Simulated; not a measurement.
**LaIrS3 (built on the sites of a database entry of LaCoO3): phonon inputs changed**

Wanted: the effect of changed and faulty phonon settings on LaIrS3 (built on the sites of a database entry of LaCoO3).

Method: DFT PBEsol, scalar-relativistic, plane waves, PseudoDojo norm-conserving pseudopotentials.

The structure was built from a prototype and need not be the compound's stable phase.

**1. Set-up**

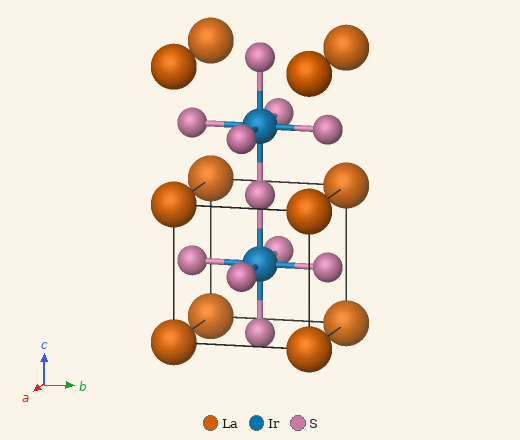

The cell as given, slightly off an axis (lanthanum orange, iridium blue, sulfur pink). 1×1×2 cells are drawn. Some periodic images of atoms are drawn too.

Coordinates:

```cif
data_structure
_symmetry_space_group_name_H-M 'Pm-3m'
_symmetry_Int_Tables_number 221
_cell_length_a 4.6343
_cell_length_b 4.6343
_cell_length_c 4.6343
_cell_angle_alpha 90.000
_cell_angle_beta 90.000
_cell_angle_gamma 90.000
_cell_volume 99.53
loop_
_atom_site_label
_atom_site_type_symbol
_atom_site_symmetry_multiplicity
_atom_site_Wyckoff_symbol
_atom_site_fract_x
_atom_site_fract_y
_atom_site_fract_z
_atom_site_occupancy
La1 La 1 a 0.00000 0.00000 0.00000 1
Ir1 Ir 1 b 0.50000 0.50000 0.50000 1
S1 S 3 c 0.50000 0.50000 0.00000 1
```

**2. Modes at Γ**

The cell comes from relaxations at this level that are not shown. The zone centre is the only wavevector solved here; it holds the modes that light can see, as far as symmetry allows. No field response is asked, since the mesh shows no gap.

Input file input.yaml:

```yaml
crystal:
  lattice:
    - [4.6342572702, 0.0, 0.0]
    - [0.0, 4.6342572702, 0.0]
    - [0.0, 0.0, 4.6342572702]
  atoms:
    - { symbol: La, position: [0.0, 0.0, 0.0] }
    - { symbol: Ir, position: [0.5, 0.5, 0.5] }
    - { symbol: S, position: [0.5, 0.5, 0.0] }
    - { symbol: S, position: [0.0, 0.5, 0.5] }
    - { symbol: S, position: [0.5, 0.0, 0.5] }
kpoints:
  mp_grid: { grid: [8, 8, 8] }
hamiltonian:
  xc: pbesol
  pseudopotentials: { kind: nc, accuracy: standard }
scf:
  occupations: { method: methfessel_paxton, width: 0.2 }
output:
  eigenvalues: true
phonons:
  method: dfpt
```

Command:

```console
$ dft run input.yaml --threads 8 --pin off --max-ram 14336MiB --backend cpu --events-out ev --progress --plain --runs-dir out
```

Numbers of over 12 decimals in the logs are rounded to 6 here.

Log:

```text
zone centre: on kpoints.mp_grid the ground state, and the responses unless they are solved on pairs of k-points, stand on 125 of the mesh's 512 k-points, reduced under 8 symmetry operations, with k and −k counted as one. Each operation leaves every solved displacement unchanged or reverses it
Engine: dft, aarch64-unknown-linux-gnu
Pseudopotentials: kind: nc
Pseudopotential: La, nc, valence charge 11, recommended cutoff 1496.626244 eV (normal), La.nc.paw (PseudoDojo's, or run here from an input of PseudoDojo's; its table is named by hamiltonian.pseudopotentials.accuracy)
Pseudopotential: Ir, nc, valence charge 17, recommended cutoff 925.187132 eV (normal), Ir.nc.paw (PseudoDojo's, or run here from an input of PseudoDojo's; its table is named by hamiltonian.pseudopotentials.accuracy)
Pseudopotential: S, nc, valence charge 6, recommended cutoff 707.496042 eV (normal), S.nc.paw (PseudoDojo's, or run here from an input of PseudoDojo's; its table is named by hamiltonian.pseudopotentials.accuracy)
Functional definition: PBEsol
  exchange = pbesol_x
  correlation = pbesol_c
Crystal: 5 atoms, lattice volume = 99.527 Å³
Basis set: ecut = 1496.626244 eV, 13133 PW (Γ), exchange–correlation on 120×120×120 points (8 copies of the dense FFT grid, shifted against one another)
Bands: 28, of which v1, the nominal top of the filled ones, is band 23 counted from 1 (22 counted from 0)
Symmetry: 48 space group operations
k-points: 125 of 512 (irreducible under 8 space group operations)
Non-local potential: La, projectors of the file, l = 0: 2, l = 1: 2, l = 2: 2, l = 3: 2
Non-local potential: Ir, projectors of the file, l = 0: 2, l = 1: 2, l = 2: 2, l = 3: 2
Non-local potential: S, projectors of the file, l = 0: 2, l = 1: 2, l = 2: 2
Initial density: superposition of atomic densities (chi_scale 0.1, normalization cell, long waves kept (reshape's long-wave potential 0.00 eV rms))
Initial wavefunctions: pseudopotential atomic-orbital guess
Functional: x = pbesol(κ = 0.804, μ = 0.123457), c = pbesol(β = 0.046)
SCF iter   1: F=—  HF=-4990.800849 eV  |F-HF|=—  |Δ(HF+E_count)|=         —  Δρ=4.25e-1  dr2=3.24e2  ethr=3.10e-3  ⟨swp⟩=17.9  Hψ=80389  notcnv=0
automatic band count: the SCF goes on with 33 bands, as 28 were too few: the levels above may hold too much charge
preconditioner: auto → Kerker (q_TF=auto, 2.399 Å⁻¹)  [metal: Δε(μ)=0.004 eV  Ē_g=7.644 eV  σ=0.200 eV  W_gap=0.02  n_scr=26 (ndim 8)  ℏωp=22.3 eV  f_vac=0.000  D(μ)=41.28/eV (n_scr^D=1044)]
SCF iter   2: F=—  HF=-5002.301926 eV  |F-HF|=—  |Δ(HF+E_count)|=    1.15e1  S|Δr|=    0.00e0  Δρ=1.98e-1  dr2=4.63e1  ethr=3.10e-3  ⟨swp⟩=10.8  Hψ=18387  notcnv=0  defer=90
SCF iter   3: F=—  HF=-4992.199449 eV  |F-HF|=—  |Δ(HF+E_count)|=    1.01e1  S|Δr|=    0.00e0  Δρ=1.20e-1  dr2=1.64e1  ethr=3.10e-3  ⟨swp⟩=4.9  Hψ=10458  notcnv=0  defer=264
SCF iter   4: F=—  HF=-4988.224542 eV  |F-HF|=—  |Δ(HF+E_count)|=    3.97e0  S|Δr|=    0.00e0  Δρ=7.74e-2  dr2=7.77e0  ethr=3.10e-3  ⟨swp⟩=4.3  Hψ=9637  notcnv=0  defer=325
SCF iter   5: F=—  HF=-4985.581988 eV  |F-HF|=—  |Δ(HF+E_count)|=    2.64e0  S|Δr|=    0.00e0  Δρ=3.60e-2  dr2=2.15e0  ethr=3.10e-3  ⟨swp⟩=5.8  Hψ=13061  notcnv=0  defer=513
SCF iter   6: F=—  HF=-4985.101802 eV  |F-HF|=—  |Δ(HF+E_count)|=   4.80e-1  S|Δr|=    0.00e0  Δρ=2.30e-2  dr2=8.79e-1  ethr=3.10e-3  ⟨swp⟩=5.5  Hψ=12190  notcnv=0  defer=337
SCF iter   7: F=—  HF=-4984.823008 eV  |F-HF|=—  |Δ(HF+E_count)|=   2.79e-1  S|Δr|=    0.00e0  Δρ=8.24e-3  dr2=1.04e-1  ethr=1.91e-3  ⟨swp⟩=4.9  Hψ=12341  notcnv=0  defer=238
SCF iter   8: F=—  HF=-4984.793488 eV  |F-HF|=—  |Δ(HF+E_count)|=   2.95e-2  S|Δr|=    0.00e0  Δρ=1.07e-3  dr2=9.31e-4  ethr=2.25e-4  ⟨swp⟩=2.7  Hψ=8226  notcnv=0  defer=232
SCF iter   9: F=—  HF=-4984.819379 eV  |F-HF|=—  |Δ(HF+E_count)|=   2.59e-2  S|Δr|=    0.00e0  Δρ=8.21e-3  dr2=1.15e-1  ethr=2.02e-6  ⟨swp⟩=3.6  Hψ=10765  notcnv=0  defer=223
SCF iter  10: F=—  HF=-4984.794832 eV  |F-HF|=—  |Δ(HF+E_count)|=   2.45e-2  S|Δr|=    0.00e0  Δρ=1.95e-3  dr2=5.94e-3  ethr=2.02e-6  ⟨swp⟩=3.8  Hψ=10584  notcnv=0  defer=218
SCF iter  11: F=—  HF=-4984.793297 eV  |F-HF|=—  |Δ(HF+E_count)|=   1.54e-3  S|Δr|=    0.00e0  Δρ=3.68e-4  dr2=2.03e-4  ethr=2.02e-6  ⟨swp⟩=2.1  Hψ=6660  notcnv=0  defer=211
SCF iter  12: F=—  HF=-4984.793241 eV  |F-HF|=—  |Δ(HF+E_count)|=   5.61e-5  S|Δr|=    0.00e0  Δρ=2.62e-5  dr2=8.76e-7  ethr=4.42e-7  ⟨swp⟩=2.1  Hψ=6276  notcnv=0  defer=209
SCF iter  13: F=—  HF=-4984.793141 eV  |F-HF|=—  |Δ(HF+E_count)|=   9.99e-5  S|Δr|=    0.00e0  Δρ=8.25e-6  dr2=1.01e-7  ethr=1.90e-9  ⟨swp⟩=2.4  Hψ=7204  notcnv=0  defer=207
SCF iter  14: F=—  HF=-4984.793141 eV  |F-HF|=—  |Δ(HF+E_count)|=  1.68e-10  S|Δr|=    0.00e0  Δρ=6.24e-6  dr2=6.85e-8  ethr=2.20e-10  ⟨swp⟩=2.1  Hψ=6306  notcnv=0  defer=207
SCF iter  15: F=—  HF=-4984.793141 eV  |F-HF|=—  |Δ(HF+E_count)|=   1.15e-8  S|Δr|=    0.00e0  Δρ=3.41e-6  dr2=1.76e-8  ethr=1.49e-10  ⟨swp⟩=1.3  Hψ=3944  notcnv=0  defer=207
SCF iter  16: F=—  HF=-4984.793141 eV  |F-HF|=—  |Δ(HF+E_count)|=   4.09e-9  S|Δr|=    0.00e0  Δρ=8.50e-7  dr2=9.57e-10  ethr=3.83e-11  ⟨swp⟩=2.4  Hψ=5308  notcnv=0  defer=207
SCF iter  17: F=-4984.793141 eV  HF=-4984.793141 eV  |F-HF|=9.09e-13  |Δ(HF+E_count)|=  2.07e-10  S|Δr|=    0.00e0  Δρ=9.05e-8  dr2=3.88e-12  ethr=1.00e-12  ⟨swp⟩=15.9  Hψ=33312  notcnv=0
SCF 1 converged in 17 iterations: F = -4984.793141 eV  dr2 = 3.88e-12
DFPT response loops at Γ: preconditioner auto → Kerker (q_TF=auto, 2.399 Å⁻¹) (partly filled bands, converged f_vac=0.000); β = 1.00, the filter's whole step (`scf.mixing.beta` (0.50) is not read by the response loops under this deck's `scf.mixing.preconditioner`; to damp them name `kerker` or `kerker_dos`, under which they read `scf.mixing.beta`, and type it under 1.00, their step now; both keys bind the ground state too); Broyden in place of MSR1
SCF converged after 17 iterations
Stability not checked: this state was not tested for a lower state beside it, because cold or Methfessel-Paxton smearing, or corrected tetrahedra, fill the levels in a way that the test cannot read (fill_not_monotonic; see scf.lower_state_search)
Free energy (F): -4984.793141 eV
Harris-Foulkes:  -4984.793141 eV  (|F-HF|=9.09e-13)
Internal energy: -4984.794163 eV  (E = F + TS)
E sigma→0 (E₀):  -4984.793397 eV
Entropy (-TS):   0.001022 eV (0.204 meV/atom)
Fermi energy:    11.680640 eV
--- Per-component energies (eV) ---
  E_band       = -259.671665
  E_kinetic    = 1437.610113
  E_local      = -3445.499259  (includes V_loc(G=0)·N_el)
  E_nonlocal   = 384.396877
  E_hartree    = 1104.050061
  E_xc         = -1070.937567
  E_vxc        = -844.279532  (∫ρ·V_xc dr)
  E_ewald      = -3394.414388
  E_smearing   = 0.001022  (= −TS)
  E_closure    = 0.000000  (closes the sum)
  Σ components = -4984.793141   (vs F -4984.793141, Δ=0.00e0)
--- Band table (eV; the first three rows and the last of 125) ---
  k-point 0: bands = [... 19 lower, 9.7429, 10.5191, 10.5191, 10.9689, 10.9689, 10.9689, 13.1442, 13.1442, ... 6 higher]
  k-point 1: bands = [... 19 lower, 10.0131, 10.0131, 10.5991, 11.0146, 11.0146, 11.5643, 13.3052, 13.3841, ... 6 higher]
  k-point 2: bands = [... 19 lower, 10.2465, 10.2465, 10.6776, 11.3076, 11.3076, 12.1091, 13.4678, 13.6402, ... 6 higher]
  k-point 124: bands = [... 19 lower, 11.4081, 11.8994, 11.8994, 11.8994, 13.6547, 13.6547, 13.6547, 13.7123, ... 6 higher]
--- Phonons (Γ-DFPT): 4 representative perturbations + reference, on 125 of 512 k-points (Σ response iterations 15) ---
  k mesh reduced under 8 symmetry operations, with k and −k counted as one. Each operation leaves every solved displacement unchanged or reverses it
  ASR residual: 4.026e-4 → 0.000e0 eV/Å²; symmetrization residual: 9.157e-6 eV/Å²
  ASR residual per site (eV/Å²): 1.14e-4 4.03e-4 3.08e-5 3.08e-5 3.08e-5
  Γ frequencies (cm⁻¹): -194.57 -194.57 -194.57 -188.58 -188.58 -188.58 -44.07 -44.07 -44.07 0.00 0.00 0.00 368.81 368.81 368.81
  non-analytic LO–TO correction: not included (Born effective charges unavailable; polar crystals: no LO–TO splitting at Γ)
```

Run time: 5 min. Hardware: 8 threads of Arm Neoverse N1, shared host; peak memory 8.2 GiB.

This step gave:

- volume per atom: 19.91 Å³
- gap on the k-mesh: 0 eV
- sum-rule residual before enforcement: 4.03e-4 eV/Å²
- point group: m-3m
- highest optical mode at the zone centre (no LO-TO term): 368.8 cm⁻¹
- lowest optical zone-centre mode: -194.6 cm⁻¹

Patterns of degenerate modes are one choice out of their space. The modes at Γ (shares of kinetic energy by element, %) (negative means imaginary):

```csv
mode,frequency (cm⁻¹),symmetry,La %,Ir %,S %
1,-194.6,T2u,0,0,100
2,-194.6,T2u,0,0,100
3,-194.6,T2u,0,0,100
4,-188.6,T1u,1,18,81
5,-188.6,T1u,1,18,81
6,-188.6,T1u,1,18,81
7,-44.1,T1u,66,27,6
8,-44.1,T1u,66,27,6
9,-44.1,T1u,66,27,6
10,0.0,acoustic,33,45,23
11,0.0,acoustic,33,45,23
12,0.0,acoustic,33,45,23
13,368.8,T1u,0,10,90
14,368.8,T1u,0,10,90
15,368.8,T1u,0,10,90
```

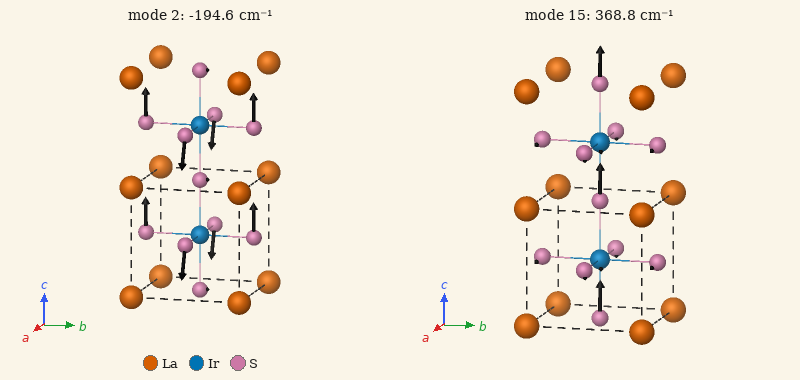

Displacement patterns of modes 2 and 15 at Γ; arrows are exaggerated. 1×1×2 cells are drawn. Some periodic images of atoms are drawn too.

Before it was imposed, the acoustic sum rule was missed by 4.0e-4 eV/Å². Small misses are needed for a sound result but don't prove that mesh and cutoff are converged. The lowest optical mode is imaginary, 194.6i cm⁻¹, so the energy falls along it.

**3. Test: a typed displacement of 0.08 Å**

The change under test: a typed displacement of 0.08 Å. A short step drowns in force noise and a long one picks up anharmonic terms. Against the base run the input also has finite displacements, to which this key belongs, in place of linear response, in the unit cell.

Edit input.yaml of step 2 so:

```diff
@@ -21,2 +21,4 @@
 phonons:
-  method: dfpt
+  method: fd
+  supercell: [1, 1, 1]
+  amplitude: 0.08
```

Log:

```text
Engine: dft, aarch64-unknown-linux-gnu
Pseudopotentials: kind: nc
Pseudopotential: La, nc, valence charge 11, recommended cutoff 1496.626244 eV (normal), La.nc.paw (PseudoDojo's, or run here from an input of PseudoDojo's; its table is named by hamiltonian.pseudopotentials.accuracy)
Pseudopotential: Ir, nc, valence charge 17, recommended cutoff 925.187132 eV (normal), Ir.nc.paw (PseudoDojo's, or run here from an input of PseudoDojo's; its table is named by hamiltonian.pseudopotentials.accuracy)
Pseudopotential: S, nc, valence charge 6, recommended cutoff 707.496042 eV (normal), S.nc.paw (PseudoDojo's, or run here from an input of PseudoDojo's; its table is named by hamiltonian.pseudopotentials.accuracy)
Functional definition: PBEsol
  exchange = pbesol_x
  correlation = pbesol_c
Crystal: 5 atoms, lattice volume = 99.527 Å³
Basis set: ecut = 1496.626244 eV, 13133 PW (Γ), exchange–correlation on 120×120×120 points (8 copies of the dense FFT grid, shifted against one another)
Bands: 28, of which v1, the nominal top of the filled ones, is band 23 counted from 1 (22 counted from 0)
Symmetry: 48 space group operations
k-points: 35 of 512
Non-local potential: La, projectors of the file, l = 0: 2, l = 1: 2, l = 2: 2, l = 3: 2
Non-local potential: Ir, projectors of the file, l = 0: 2, l = 1: 2, l = 2: 2, l = 3: 2
Non-local potential: S, projectors of the file, l = 0: 2, l = 1: 2, l = 2: 2
Initial density: superposition of atomic densities (chi_scale 0.1, normalization cell, long waves kept (reshape's long-wave potential 0.00 eV rms))
Initial wavefunctions: pseudopotential atomic-orbital guess
Functional: x = pbesol(κ = 0.804, μ = 0.123457), c = pbesol(β = 0.046)
SCF iter   1: F=—  HF=-4990.800903 eV  |F-HF|=—  |Δ(HF+E_count)|=         —  Δρ=4.25e-1  dr2=3.24e2  ethr=3.10e-3  ⟨swp⟩=18.2  Hψ=22418  notcnv=0
automatic band count: the SCF goes on with 33 bands, as 28 were too few: the levels above may hold too much charge
preconditioner: auto → Kerker (q_TF=auto, 2.399 Å⁻¹)  [metal: Δε(μ)=0.001 eV  Ē_g=7.638 eV  σ=0.200 eV  W_gap=0.00  n_scr=26 (ndim 8)  ℏωp=22.3 eV  f_vac=0.000  D(μ)=41.28/eV (n_scr^D=1044)]
SCF iter   2: F=—  HF=-5002.301220 eV  |F-HF|=—  |Δ(HF+E_count)|=    1.15e1  S|Δr|=    0.00e0  Δρ=1.98e-1  dr2=4.63e1  ethr=3.10e-3  ⟨swp⟩=10.3  Hψ=4960  notcnv=0  defer=30
SCF iter   3: F=—  HF=-4992.199241 eV  |F-HF|=—  |Δ(HF+E_count)|=    1.01e1  S|Δr|=    0.00e0  Δρ=1.20e-1  dr2=1.64e1  ethr=3.10e-3  ⟨swp⟩=4.6  Hψ=2869  notcnv=0  defer=78
SCF iter   4: F=—  HF=-4988.224847 eV  |F-HF|=—  |Δ(HF+E_count)|=    3.97e0  S|Δr|=    0.00e0  Δρ=7.74e-2  dr2=7.77e0  ethr=3.10e-3  ⟨swp⟩=4.2  Hψ=2649  notcnv=0  defer=92
SCF iter   5: F=—  HF=-4985.582910 eV  |F-HF|=—  |Δ(HF+E_count)|=    2.64e0  S|Δr|=    0.00e0  Δρ=3.60e-2  dr2=2.14e0  ethr=3.10e-3  ⟨swp⟩=5.5  Hψ=3432  notcnv=0  defer=138
SCF iter   6: F=—  HF=-4985.101273 eV  |F-HF|=—  |Δ(HF+E_count)|=   4.82e-1  S|Δr|=    0.00e0  Δρ=2.30e-2  dr2=8.78e-1  ethr=3.10e-3  ⟨swp⟩=5.3  Hψ=3174  notcnv=0  defer=91
SCF iter   7: F=—  HF=-4984.823933 eV  |F-HF|=—  |Δ(HF+E_count)|=   2.77e-1  S|Δr|=    0.00e0  Δρ=8.35e-3  dr2=1.06e-1  ethr=1.91e-3  ⟨swp⟩=4.8  Hψ=3569  notcnv=0  defer=71
SCF iter   8: F=—  HF=-4984.793519 eV  |F-HF|=—  |Δ(HF+E_count)|=   3.04e-2  S|Δr|=    0.00e0  Δρ=1.08e-3  dr2=1.01e-3  ethr=2.31e-4  ⟨swp⟩=2.9  Hψ=2468  notcnv=0  defer=64
SCF iter   9: F=—  HF=-4984.819469 eV  |F-HF|=—  |Δ(HF+E_count)|=   2.59e-2  S|Δr|=    0.00e0  Δρ=8.22e-3  dr2=1.15e-1  ethr=2.20e-6  ⟨swp⟩=3.7  Hψ=2930  notcnv=0  defer=62
SCF iter  10: F=—  HF=-4984.794767 eV  |F-HF|=—  |Δ(HF+E_count)|=   2.47e-2  S|Δr|=    0.00e0  Δρ=1.91e-3  dr2=5.70e-3  ethr=2.20e-6  ⟨swp⟩=3.9  Hψ=2984  notcnv=0  defer=61
[...]
SCF 1 converged in 16 iterations: F = -4984.793141 eV  dr2 = 5.81e-10
Bands: 33, of which v1, the nominal top of the filled ones, is band 23 counted from 1 (22 counted from 0)
Symmetry: 6 space group operations
k-points: 65 of 512 (time reversal used)
[...]
SCF 2 converged in 10 iterations: F = -4984.795811 eV  dr2 = 2.21e-11
[...]
SCF 3 converged in 10 iterations: F = -4984.779118 eV  dr2 = 7.06e-12
Symmetry: 2 space group operations
k-points: 150 of 512 (time reversal used)
[...]
SCF 4 converged in 10 iterations: F = -4984.786114 eV  dr2 = 2.51e-11
the harmonic batch is solved at displacements of 0.04 Å and a dr2 threshold of 1.0e-9 eV too, to whose constants those of the typed 0.08 Å and 1.0e-9 eV are held (scf.occupations.method, Limitations)
[...]
SCF 5 converged in 16 iterations: F = -4984.793141 eV  dr2 = 5.81e-10
[...]
```

Elapsed: 3 min, on 8 threads; peak memory 2.7 GiB.

The run was cut off at its time limit.

**4. Outcome**

```
highest optical mode at the zone centre (no LO-TO term), base : 369 cm⁻¹
lowest optical zone-centre mode, base                         : -195 cm⁻¹
```

**Reading.** With a typed displacement of 0.08 Å the run was stopped at its time limit after 179 s, which says nothing on the setting. The base run itself has imaginary modes: it ran to its end, but the structure is not a minimum. With no gap, or one that is small against the smearing, the frequencies hang on the k mesh and the smearing, most of all near Kohn anomalies. Spin-orbit coupling is left out, which can matter for the heavy elements here. The starting cell was built on a prototype and not taken from a measurement, so the phase need not exist. These are harmonic frequencies at zero temperature: anharmonic shifts, linewidths and thermal expansion are left out.

[Logs are printed without paths, hosts, clocks, repeated set-up lines and the standing remarks that a program may print on its own settings, such as how far it seeks lower states.]

[Hosts, paths, dates, database ids (printed as entryN), source tags and the programs' standing remarks are cut or masked in the printed files.]
